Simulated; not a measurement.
# Scatterers in a linear Tl chain

Wanted: T(E), conductance and thermopower of the chain with each of a few defects.

Main program and level: unnamed code; DFT PBE, plane waves, PAW; relaxation of a chain's period, in the first sound run; inputs show where later runs differ.

## Step 1: Set-up

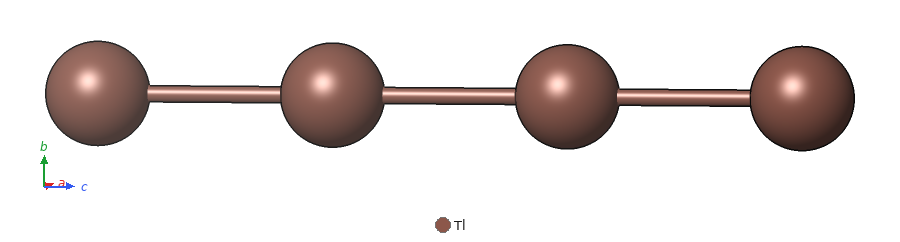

The cell as given, from the side, with the c axis across the page (thallium brown). 1×1×3 cells are drawn. Some periodic images of atoms are drawn too.

The cell holds 1 atom: 1 Tl. Its edges and angles: a = 7.500 Å, b = 7.500 Å, c = 2.697 Å, α = 90.0°, β = 90.0°, γ = 90.0°. Vacuum lies along a and b. The structure's axis is c.

## Step 2: The relaxed wire

Band widths follow the bond lengths, so the chain is relaxed first. The atoms and the third cell vector are free; the box across stays fixed as vacuum. Moments are seeded so that a magnetic state can form if it lies lower. A Fermi-Dirac smearing is set since the result may be a metal. The pressure printed is a third of the stress's trace over the whole box, vacuum included; only the stress along the axis is relaxed.

The input, input.yaml:

```yaml
crystal:
  lattice:
    - [7.5, 0.0, 0.0]
    - [0.0, 7.5, 0.0]
    - [0.0, 0.0, 2.697]
  atoms:
    - { symbol: Tl, position: [0.5, 0.5, 0.0], spin: 0.5 }
magnetization:
  spin_polarized: true
kpoints:
  mp_grid: { grid: [1, 1, 30] }
scf:
  occupations: { method: fermi_dirac, width: 0.05 }
hamiltonian:
  xc: pbe
relax:
  cell: { fix: [a, b, alpha, beta, gamma] }
  max_steps: 60
```

Launch:

```bash
> dft run input.yaml --threads 4 --pin off --max-ram 8192MiB --backend cpu --events-out ev --progress --plain --runs-dir out
```

Numbers of over 12 decimals in the logs are rounded to 6 here.

The program printed:

```text
Engine: dft, aarch64-unknown-linux-gnu
Pseudopotentials: kind: paw
Pseudopotential: Tl, paw, valence charge 13, recommended cutoff 420 eV (normal), Tl.paw
Functional definition: PBE
  parameter kappa = 0.804
  parameter beta = 0.066725
  exchange = pbe_x(kappa = kappa, mu = beta*pi^2/3)
  correlation = pbe_c(beta = beta)
Crystal: 1 atoms, lattice volume = 151.706 Å³
Basis set: ecut = 420 eV, 3017 PW (Γ), exchange–correlation on 108×108×40 points (8 copies of the dense FFT grid, shifted against one another)
Bands: 11, of which v1, the nominal top of the filled ones, is band 7 counted from 1 (6 counted from 0)
Symmetry: 16 space group operations
Space group: P4/mmm (ITA 123), of the structure as read, at distance tolerance 5.3e-5 Å
Magnetic group: BNS 123.339 (UNI 999), of the structure as read, at distance tolerance 5.3e-5 Å
k-points: 16 of 30
Non-local potential: Tl, projectors of the file, l = 0: 2, l = 1: 2, l = 2: 2, l = 3: 1
PAW form: soft (Blöchl's): semilocal exchange-correlation on the pseudo side does not see the compensation charge
PAW one-centre angular grid: Tl, 590 points (default); XC on 64 Gauss nodes
Initial density: superposition of atomic densities (neutral atoms: chi_scale 0, normalization atom)
Starting moments: Σ|m| = 0.5 μB on 1 of 1 site
Initial wavefunctions: pseudopotential atomic-orbital guess
Functional: x = pbe(κ = 0.804, μ = 0.219515), c = pbe(β = 0.066725)
iter 1 solved again at ethr=9.36e-4 eV; its pass at ethr=3.10e-3 eV (dr2=1.22e-1 eV) is discarded
SCF iter   1: F=—  HF=-11442.931928 eV  |F-HF|=—  |Δ(HF+E_count)|=         —  Δρ=9.94e-3 (↑9.94e-3 ↓8.07e-3)  dr2=1.25e-1  dr2_m=9.51e-2  M=0.102 μB ∫|m|=0.102 μB  β_m=0.30  ethr=9.36e-4  ⟨swp⟩=1.0  Hψ=2858  notcnv=0
preconditioner: auto → none  [insulator: Δε(μ)=0.121 eV  Ē_g=14.130 eV  σ=0.050 eV  W_gap=0.54  n_scr=12 (ndim 8)  ℏωp=10.9 eV  f_vac=0.605  D(μ)=1.58/eV (n_scr^D=8)  ε∞_Penn≈1.6]
SCF iter   2: F=—  HF=-11442.919198 eV  |F-HF|=—  |Δ(HF+E_count)|=   1.27e-2  Δρ=6.78e-3 (↑6.78e-3 ↓5.88e-3)  dr2=4.69e-2  dr2_m=4.85e-2  M=0.083 μB ∫|m|=0.083 μB  β_m=0.30  ethr=9.36e-4  ⟨swp⟩=2.0  Hψ=423  notcnv=0
preconditioner: auto → LDOS  [metal: Δε(μ)=0.107 eV  Ē_g=14.087 eV  σ=0.050 eV  W_gap=0.49  n_scr=12 (ndim 8)  ℏωp=10.9 eV  f_vac=0.618  D(μ)=1.46/eV (n_scr^D=8)]
spin=Collinear: LDOS preconditioning applied to the charge; magnetization (m = ρ↑ − ρ↓) channel mixes plain (no charge-response kernel on spin).
SCF iter   3: F=—  HF=-11442.912279 eV  |F-HF|=—  |Δ(HF+E_count)|=   6.92e-3  Δρ=4.47e-3 (↑3.99e-3 ↓4.47e-3)  dr2=9.67e-4  dr2_m=2.45e-2  M=0.072 μB ∫|m|=0.072 μB  β_m=0.30  ethr=3.61e-4  ⟨swp⟩=2.6  Hψ=708  notcnv=0
SCF iter   4: F=—  HF=-11442.915820 eV  |F-HF|=—  |Δ(HF+E_count)|=   3.54e-3  Δρ=3.00e-3 (↑2.96e-3 ↓3.00e-3)  dr2=1.57e-4  dr2_m=1.23e-2  M=0.065 μB ∫|m|=0.065 μB  β_m=0.30  ethr=7.44e-6  ⟨swp⟩=2.8  Hψ=780  notcnv=0  defer=8
SCF iter   5: F=—  HF=-11442.917696 eV  |F-HF|=—  |Δ(HF+E_count)|=   1.88e-3  Δρ=2.14e-3 (↑2.14e-3 ↓2.09e-3)  dr2=3.00e-5  dr2_m=6.21e-3  M=0.058 μB ∫|m|=0.058 μB  β_m=0.30  ethr=1.21e-6  ⟨swp⟩=2.0  Hψ=425  notcnv=0  defer=8
SCF iter   6: F=—  HF=-11442.918646 eV  |F-HF|=—  |Δ(HF+E_count)|=   9.51e-4  Δρ=1.51e-3 (↑1.51e-3 ↓1.50e-3)  dr2=2.02e-6  dr2_m=3.14e-3  M=0.053 μB ∫|m|=0.053 μB  β_m=0.30  ethr=2.31e-7  ⟨swp⟩=2.3  Hψ=534  notcnv=0  defer=8
SCF iter   7: F=—  HF=-11442.919148 eV  |F-HF|=—  |Δ(HF+E_count)|=   5.02e-4  Δρ=1.07e-3 (↑1.07e-3 ↓1.07e-3)  dr2=6.88e-7  dr2_m=1.59e-3  M=0.048 μB ∫|m|=0.048 μB  β_m=0.30  ethr=1.55e-8  ⟨swp⟩=2.0  Hψ=561  notcnv=0  defer=8
Mixer restart at iter 7: flushing history
spin-set hold released at iteration 7 (site moments contracting): the magnetisation degrees of freedom join the quasi-Newton model from the next iteration; the mixer history was flushed
SCF iter   8: F=—  HF=-11442.919418 eV  |F-HF|=—  |Δ(HF+E_count)|=   2.71e-4  Δρ=7.63e-4 (↑7.63e-4 ↓7.63e-4)  dr2=4.00e-7  dr2_m=8.09e-4  M=0.043 μB ∫|m|=0.044 μB  β_m=0.65  ethr=5.29e-9  ⟨swp⟩=2.0  Hψ=561  notcnv=0  defer=8
SCF iter   9: F=—  HF=-11442.919791 eV  |F-HF|=—  |Δ(HF+E_count)|=   3.73e-4  Δρ=6.55e-5 (↑6.55e-5 ↓6.45e-5)  dr2=2.74e-8  dr2_m=5.88e-6  M=0.026 μB ∫|m|=0.027 μB  β_m=0.82  ethr=3.08e-9  ⟨swp⟩=3.0  Hψ=612  notcnv=0  defer=8
SCF iter  10: F=—  HF=-11442.919827 eV  |F-HF|=—  |Δ(HF+E_count)|=   3.59e-5  Δρ=4.89e-5 (↑4.89e-5 ↓4.89e-5)  dr2=8.54e-9  dr2_m=3.32e-6  M=0.020 μB ∫|m|=0.021 μB  β_m=0.91  ethr=2.11e-10  ⟨swp⟩=5.3  Hψ=1282  notcnv=0
SCF iter  11: F=—  HF=-11442.919880 eV  |F-HF|=—  |Δ(HF+E_count)|=   5.28e-5  Δρ=5.19e-6 (↑5.19e-6 ↓4.77e-6)  dr2=8.42e-8  dr2_m=1.60e-8  M=0.001 μB ∫|m|=0.001 μB  β_m=0.87  ethr=6.57e-11  ⟨swp⟩=6.1  Hψ=1388  notcnv=0
SCF iter  12: F=—  HF=-11442.919880 eV  |F-HF|=—  |Δ(HF+E_count)|=   2.21e-7  Δρ=1.90e-6 (↑1.90e-6 ↓1.77e-6)  dr2=1.39e-8  dr2_m=7.35e-10  M=0.000 μB ∫|m|=0.000 μB  β_m=0.80  ethr=6.57e-11  ⟨swp⟩=4.2  Hψ=1098  notcnv=0
SCF iter  13: F=—  HF=-11442.919880 eV  |F-HF|=—  |Δ(HF+E_count)|=   9.99e-9  Δρ=4.47e-7 (↑4.47e-7 ↓4.01e-7)  dr2=7.26e-10  dr2_m=4.33e-11  M=0.000 μB ∫|m|=0.000 μB  β_m=0.90  ethr=6.57e-11  ⟨swp⟩=3.4  Hψ=915  notcnv=0
SCF iter  14: F=-11442.919880 eV  HF=-11442.919880 eV  |F-HF|=6.18e-11  |Δ(HF+E_count)|=   2.10e-9  Δρ=7.44e-8 (↑7.01e-8 ↓7.44e-8)  dr2=3.12e-11  dr2_m=4.36e-13  M=0.000 μB ∫|m|=0.000 μB  ethr=5.58e-12  ⟨swp⟩=2.7  Hψ=724  notcnv=0
WARN: the starting moments were not kept: the SCF closed with an absolute magnetisation of 7.9e-6 μB, where they sum to 0.5 μB in size (1 site). That is at most 0.1 of that sum. Measured as dr2_m measures the in/out step, that magnetisation stands 3.2e-12 eV from none, at or under the dr2_threshold of 1.0e-7 eV: it is no larger than a step whose dr2_m would equal this threshold. The system may hold no moment; this SC [...]
SCF 1 converged in 14 iterations: F = -11442.919880 eV  dr2 = 3.12e-11
  greatest PAW one-centre occupation: 0.964 electrons in one spin orbital (limit 2), on the Tl atom at site 0 (counted from 0), in its partial waves of l = 2
relax step   1: F+E_penalty+E_count = -11442.91988047 eV  Δ(F+E_penalty+E_count) = +0.000e0 eV  max|allowed force component| = 0.000e0 eV/Å  Δτ_max = 0.0000 Å  P = +1.331 GPa  Ω = 151.706 Å³  fix = [a, b, alpha, beta, gamma]  reactions: a +0.220, b +0.220 GPa  (14 SCF iters, dr2 threshold 1.00e-7 eV, accepted)
Crystal: 1 atoms, lattice volume = 159.145 Å³
Basis set: ecut = 420 eV, 3129 PW (Γ), exchange–correlation on 108×108×40 points (8 copies of the dense FFT grid, shifted against one another)
[...]
iter 8 did not close the SCF: its close was put off for a magnetic moment that had not settled (scf_convergence_deferred on its scf_iter line)
SCF iter   8: F=-11443.101378 eV  HF=-11443.101378 eV  |F-HF|=3.71e-9  |Δ(HF+E_count)|=   3.90e-8  Δρ=7.12e-7 (↑7.12e-7 ↓7.04e-7)  dr2=3.18e-12  dr2_m=7.64e-10  M=-0.005 μB ∫|m|=0.005 μB  β_m=0.81  ethr=1.00e-12  ⟨swp⟩=1.0  Hψ=1267  notcnv=0
iter 9 did not close the SCF: its close was put off for a magnetic moment that had not settled (scf_convergence_deferred on its scf_iter line)
SCF iter   9: F=-11443.101378 eV  HF=-11443.101378 eV  |F-HF|=1.55e-10  |Δ(HF+E_count)|=   1.51e-7  Δρ=1.49e-7 (↑1.49e-7 ↓1.40e-7)  dr2=9.87e-13  dr2_m=3.16e-11  M=-0.001 μB ∫|m|=0.001 μB  β_m=0.92  ethr=1.00e-12  ⟨swp⟩=1.0  Hψ=1534  notcnv=0
SCF iter  10: F=-11443.101378 eV  HF=-11443.101378 eV  |F-HF|=5.46e-12  |Δ(HF+E_count)|=   6.47e-9  Δρ=5.75e-9 (↑5.75e-9 ↓4.77e-9)  dr2=4.18e-14  dr2_m=3.67e-14  M=-0.000 μB ∫|m|=0.000 μB  ethr=1.00e-12  ⟨swp⟩=1.0  Hψ=1309  notcnv=0
the starting moments were not kept: the SCF closed with an absolute magnetisation of 1.2e-5 μB, where they sum to 0.5 μB in size (1 site). That is at most 0.1 of that sum. Measured as dr2_m measures the in/out step, that magnetisation stands 7.2e-12 eV from none, at or under the dr2_threshold of 1.0e-7 eV: it is no larger than a step whose dr2_m would equal this threshold.
SCF 3 converged in 10 iterations: F = -11443.101378 eV  dr2 = 4.18e-14
relax step   3: F+E_penalty+E_count = -11443.10137833 eV  Δ(F+E_penalty+E_count) = -6.404e-2 eV  max|allowed force component| = 0.000e0 eV/Å  Δτ_max = 0.0000 Å  P = +0.328 GPa  Ω = 166.540 Å³  energy of the carried Pulay correction = -9.188e-4 eV  fix = [a, b, alpha, beta, gamma]  reactions: a +0.183, b +0.183 GPa  (10 SCF iters, dr2 threshold 1.00e-7 eV, accepted)
[...]
relax step   4: F+E_penalty+E_count = -11443.10792073 eV  Δ(F+E_penalty+E_count) = -6.542e-3 eV  max|allowed force component| = 0.000e0 eV/Å  Δτ_max = 0.0000 Å  P = +0.155 GPa  Ω = 169.654 Å³  energy of the carried Pulay correction = -1.098e-3 eV  fix = [a, b, alpha, beta, gamma]  reactions: a +0.182, b +0.182 GPa  (10 SCF iters, dr2 threshold 1.00e-7 eV, accepted)
[...]
relax step   5: F+E_penalty+E_count = -11443.10812207 eV  Δ(F+E_penalty+E_count) = -2.013e-4 eV  max|allowed force component| = 0.000e0 eV/Å  Δτ_max = 0.0000 Å  P = +0.129 GPa  Ω = 170.263 Å³  energy of the carried Pulay correction = -1.133e-3 eV  fix = [a, b, alpha, beta, gamma]  reactions: a +0.181, b +0.181 GPa  (9 SCF iters, dr2 threshold 2.57e-8 eV, accepted)
Basis set: ecut = 420 eV, 3339 PW (Γ), exchange–correlation on 108×108×48 points (8 copies of the dense FFT grid, shifted against one another)
Initial wavefunctions: pseudopotential atomic-orbital guess (no wavefunctions were taken with the density)
iter 1 solved again at ethr=9.86e-8 eV; its pass at ethr=3.10e-3 eV (dr2=1.28e-5 eV) is discarded
SCF iter   1: F=—  HF=-11443.109065 eV  |F-HF|=—  |Δ(HF+E_count)|=         —  Δρ=2.59e-5 (↑2.59e-5 ↓2.59e-5)  dr2=4.70e-7  dr2_m=8.40e-13  M=-0.000 μB ∫|m|=0.000 μB  β_m=0.30  ethr=9.86e-8  ⟨swp⟩=3.4  Hψ=3224  notcnv=0
preconditioner: auto → none  [insulator: Δε(μ)=0.112 eV  Ē_g=13.364 eV  σ=0.050 eV  W_gap=0.51  n_scr=12 (ndim 8)  ℏωp=10.3 eV  f_vac=0.636  D(μ)=2.60/eV (n_scr^D=8)  ε∞_Penn≈1.6]
SCF iter   2: F=—  HF=-11443.109068 eV  |F-HF|=—  |Δ(HF+E_count)|=   2.70e-6  Δρ=1.81e-5 (↑1.81e-5 ↓1.81e-5)  dr2=2.17e-7  dr2_m=8.42e-13  M=-0.000 μB ∫|m|=0.000 μB  β_m=0.59  ethr=3.62e-9  ⟨swp⟩=2.0  Hψ=414  notcnv=0
SCF iter   3: F=—  HF=-11443.109077 eV  |F-HF|=—  |Δ(HF+E_count)|=   8.55e-6  Δρ=1.92e-6 (↑1.92e-6 ↓1.92e-6)  dr2=6.20e-9  dr2_m=9.69e-13  M=-0.000 μB ∫|m|=0.000 μB  β_m=0.56  ethr=1.67e-9  ⟨swp⟩=2.0  Hψ=576  notcnv=0
SCF iter   4: F=—  HF=-11443.109077 eV  |F-HF|=—  |Δ(HF+E_count)|=   9.02e-8  Δρ=3.42e-7 (↑3.42e-7 ↓3.35e-7)  dr2=3.19e-10  dr2_m=1.02e-12  M=-0.000 μB ∫|m|=0.000 μB  β_m=0.78  ethr=4.77e-11  ⟨swp⟩=2.0  Hψ=576  notcnv=0
SCF iter   5: F=—  HF=-11443.109086 eV  |F-HF|=—  |Δ(HF+E_count)|=   9.75e-6  Δρ=8.09e-8 (↑6.03e-8 ↓8.09e-8)  dr2=1.39e-10  dr2_m=1.12e-12  M=-0.000 μB ∫|m|=0.000 μB  β_m=0.59  ethr=2.46e-12  ⟨swp⟩=3.2  Hψ=652  notcnv=0
SCF iter   6: F=—  HF=-11443.109086 eV  |F-HF|=—  |Δ(HF+E_count)|=   1.07e-9  Δρ=5.59e-8 (↑3.87e-8 ↓5.59e-8)  dr2=4.39e-11  dr2_m=1.14e-12  M=-0.000 μB ∫|m|=0.000 μB  β_m=0.80  ethr=1.07e-12  ⟨swp⟩=1.6  Hψ=385  notcnv=0
SCF iter   7: F=-11443.109086 eV  HF=-11443.109086 eV  |F-HF|=5.46e-12  |Δ(HF+E_count)|=  7.88e-10  Δρ=2.99e-8 (↑2.99e-8 ↓2.85e-8)  dr2=1.97e-13  dr2_m=1.30e-12  M=-0.000 μB ∫|m|=0.000 μB  ethr=1.00e-12  ⟨swp⟩=4.0  Hψ=1482  notcnv=0
the starting moments were not kept: the SCF closed with an absolute magnetisation of 1.1e-4 μB, where they sum to 0.5 μB in size (1 site). That is at most 0.1 of that sum.
SCF 6 converged in 7 iterations: F = -11443.109086 eV  dr2 = 1.97e-13
relax step   6: F+E_penalty+E_count = -11443.10908641 eV  Δ(F+E_penalty+E_count) = -9.643e-4 eV  max|allowed force component| = 0.000e0 eV/Å  Δτ_max = 0.0000 Å  P = +0.133 GPa  Ω = 170.263 Å³  fix = [a, b, alpha, beta, gamma]  reactions: a +0.179, b +0.179 GPa  stress off target by 3.99e-2 GPa on what of the cell is left free  SCF on the basis re-selected at this cell (its energy is not comparable with the rows above)  (7 SCF iters)
basis re-selected at this cell: Δ(F+E_penalty+E_count) = -9.643e-4 eV, ΔP = +0.004 GPa vs the last step (what re-selecting the basis moved, of the pressure what is left beyond the Pulay correction that the steps carried, after the strain that the cell walked since its last selection, with what the two solves' SCF thresholds leave and, on support functions, any second-order correction that the steps lacked; it is no measure of the basis error at this ecutwfc). The dense FFT grid was sized anew with the basis: this SCF ran on 54×54×24 points, the steps before it on 54×54×20, so part of this shift can come from that change (see relax.cell in the input reference). [rest of the remark cut]
SCF converged after 7 iterations
Magnetization: -0.0001 μB (6.4999 up, 6.5001 down)
Absolute magnetization: 0.0001 μB (∫|ρ↑−ρ↓|, with the PAW one-centre terms)
Spin contamination: 0.0000 ħ² per cell (⟨S²⟩ above its minimum at these occupations)
Per-site moments (μB) at R_I (Å): [(-2.587931133099426e-5, 1.248597)]
Free energy (F): -11443.109086 eV
Harris-Foulkes:  -11443.109086 eV  (|F-HF|=5.46e-12)
Internal energy: -11443.087531 eV  (E = F + TS)
E sigma→0 (E₀):  -11443.098309 eV
Entropy (-TS):   -0.021555 eV (-21.555 meV/atom)
Fermi energy:    -0.719831 eV
--- Per-component energies (eV) ---
  E_band       = -142.399859
  E_kinetic    = 332.446444
  E_local      = -2184.597160  (includes V_loc(G=0)·N_el)
  E_nonlocal   = 317.122705
  E_hartree    = 902.434420
  E_xc         = -229.649280
  E_vxc        = -140.487076  (∫ρ·V_xc dr)
  E_paw        = -10163.503138  (= ΣΔE_a)
  E_vpaw       = -271.753665  (= ΣTr[D̂ρ^β])
  E_aug_tail   = 0.000033  (compensation charges beyond the density's cutoff)
  E_ewald      = -417.341556
  E_smearing   = -0.021555  (= −TS)
  E_closure    = -0.000000  (closes the sum)
  Σ components = -11443.109086   (vs F -11443.109086, Δ=0.00e0)
--- Forces (eV/Å), atoms counted from 1 ---
  atom   1  Tl    -0.00000000    -0.00000000     0.00000000
  max |Σ_I F_I| component: 6.31e-30 eV/Å
--- Stress (GPa, compression-positive) ---
        0.179318      -0.000000      -0.000000
       -0.000000       0.179318       0.000000
       -0.000000       0.000000       0.039861
  P = ⅓ Tr σ = 0.1328 GPa (1.328 kbar)
--- Relaxed structure (5 steps of the walk, 5 accepted, 1 SCFs on fresh bases) ---
  F+E_penalty+E_count = -11443.10908641 eV   max|allowed force component| = 0.000e0 eV/Å   (the final SCF, on the basis selected at the relaxed cell)
  cell:  # Å, volume = 170.2632 Å³
    - [7.5, 0, 0]
    - [0, 7.5, 0]
    - [0, 0, 3.026901]
  atoms:
    - { symbol: Tl, position: [0.5, 0.5, 0.0] }
```

It took 8.1 s on 4 threads of Arm Neoverse V2, shared host; peak memory 0.41 GiB; 29 s of CPU time.

The steps of the relaxation:

| step | energy less that of the first step (eV) | largest force component (eV/Å) | pressure (GPa) | volume (Å³) |
| --- | --- | --- | --- | --- |
| 1 | 0.0000 | 0.0000 | 1.33 | 151.71 |
| 2 | -0.1175 | 0.0000 | 0.83 | 159.14 |
| 3 | -0.1815 | 0.0000 | 0.33 | 166.54 |
| 4 | -0.1880 | 0.0000 | 0.15 | 169.65 |
| 5 | -0.1882 | 0.0000 | 0.13 | 170.26 |
| 6* | -0.1892 | 0.0000 | 0.13 | 170.26 |

Relaxation steps marked * repeat the geometry before them on a plane-wave basis chosen anew for their cell, so energy and pressure can jump there.

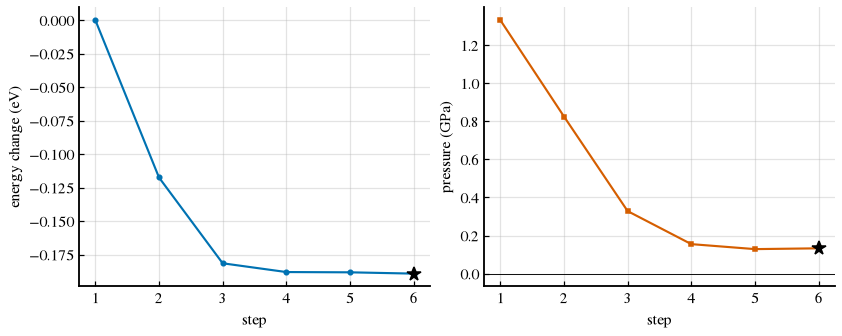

Energy and pressure along the relaxation. Stars mark steps on a basis chosen anew.

| cell as run | before | after | change |
| --- | --- | --- | --- |
| c (Å) | 2.697 | 3.027 | +12.2 % |

Final coordinates:

```xyz
1
Lattice="7.5000 0.0000 0.0000 0.0000 7.5000 0.0000 0.0000 0.0000 3.0269" Properties=species:S:1:pos:R:3
Tl    3.7500    3.7500    0.0000
```

This step gave:

```
energy at zero smearing    : -11443.0983 eV
cell length along the wire : 3.027 Å
```

The cell's length comes to 3.027 Å with no moment. That is +12 % against the start, more than a small adjustment.

The cell grew by 12.2 % in its periodic edges.

[end of part 1 of 5]

[Logs are printed without paths, hosts, clocks, repeated set-up lines and the standing remarks that a program may print on its own settings, such as how far it seeks lower states.]

[Hosts, paths, dates, database ids (printed as entryN), source tags and the programs' standing remarks are cut or masked in the printed files.]
